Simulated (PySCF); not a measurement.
The calculation's input:

```
{"job": {"kind": "uv", "xc": "PBE0", "basis": "def2-SVPD", "nstates": 8, "ntriplets": 3}, "charge": 0, "multiplicity": 1}
Si     2.387173    -0.117967    -0.386103
N      0.644728    -0.238845    -0.407640
Si    -0.453094     0.351122     0.764259
C     -2.202018     0.005131     0.005893
Cl    -2.418964    -1.728363    -0.306678
Cl    -2.410454     0.876656    -1.522272
Cl    -3.459768     0.532299     1.133936
H      2.819238    -0.603220    -1.694511
H      2.711396     1.287583    -0.156798
H      2.924493    -0.939069     0.701183
H      0.263078    -0.864713    -1.100102
H     -0.358229     1.798783     0.908183
H     -0.451968    -0.358909     2.042922
```

Run with:

```sh
OMP_NUM_THREADS=1 python probes_run.py task.json out
```

Geometry: GFN2-xTB.

These are results of PBE0/def2-SVPD, SCF density, gas phase in PySCF 2.14.0, not measurements.

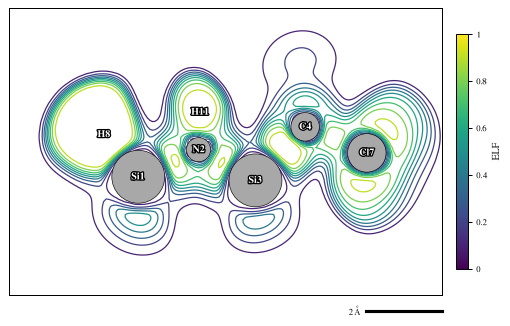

CH$_{6}$Cl$_{3}$NSi$_{2}$ (SMILES [SiH3]N[SiH2]C(Cl)(Cl)Cl). Electron localisation function on the plane of atoms Si1, N2 and Si3. Grey discs cover the atomic cores.

What does the map show?

Atoms in the plane: Si, N, C, Cl and H. Si–N (1.71 Å): the ELF peaks at about 0.90 between the atoms; a shared but strongly polarised pair. C–Cl (1.77 Å): the ELF peaks at about 0.90 between the atoms; a shared electron pair. C–Si (1.94 Å): the ELF peaks at about 1 between the atoms, as expected for a covalent bond. N–H (1.01 Å): the ELF climbs to about 1 towards the hydrogen, as it does in any bond to H; a covalent bond by its length. Si–H (1.46 Å): the ELF climbs to about 1 towards the hydrogen. The ELF also peaks beside Cl7, away from the bonds: lone-pair regions.

Run time: the TDDFT PBE0/def2-SVPD run behind this (13 atoms in its input) took 88 s of wall time on one thread of Arm Neoverse N1, with a peak memory of 0.88 GiB. The host was shared, so the time is rough.
